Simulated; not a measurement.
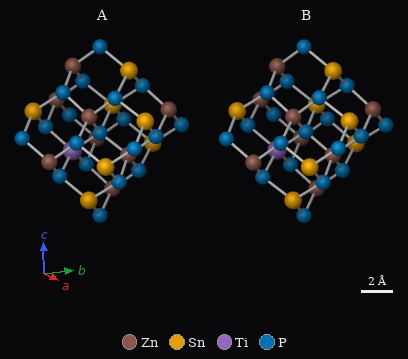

Two geometries of a defect cell of composition Zn₁₆Sn₁₅TiP₃₂ (cell charge −1), drawn at one scale. One is the start of a relaxation, the other its converged end. The picture is a ball-and-stick view of the atoms within 5.8 Å of the atom that moves most (axes of the cell of the calculation (origin shifted)), seen slightly off an axis.

Computed with DFT, PBEsol, PAW, plane waves. Set-up: plane-wave cutoff 420 eV; k-point mesh 1 × 1 × 1; mesh shifted by (0.25, 0.25, 0.25); collinear spin; atoms relaxed in a fixed cell; force threshold 0.03 eV/Å; at most 80 steps.

Which one is relaxed?

Structure A is the relaxed one. The atoms of the start lie slightly off their symmetric places, so part of the fall in energy undoes that. A P atom moves most: 0.17 Å along [−1 −1 −1]. By element the largest moves are P 0.17 Å, Ti 0.07 Å, Sn 0.07 Å, Zn 0.06 Å. The cell stays as it was. Among the contacts that change: P–Ti 2.566 → 2.404 Å, P–Ti 2.528 → 2.396 Å, P–Ti 2.505 → 2.407 Å, P–Sn 2.576 → 2.516 Å. Among the angles between lasting bonds that change: Zn–P–Zn 115.7° → 111.0°, Sn–P–Ti 104.1° → 108.4°, P–Sn–P 108.5° → 112.7°. After 3 geometry steps the energy has fallen by 0.628 eV per cell of the calculation. Largest force component: 1 eV/Å at the start, 0.018 eV/Å at the end. Cost: 8.1 s on 1 × NVIDIA GB200 with 8 threads of Arm Neoverse-V2, peak memory 2.2 GiB.

Limits of the set-up: the cell is charged, on a uniform background, and energies carry no finite-size correction.
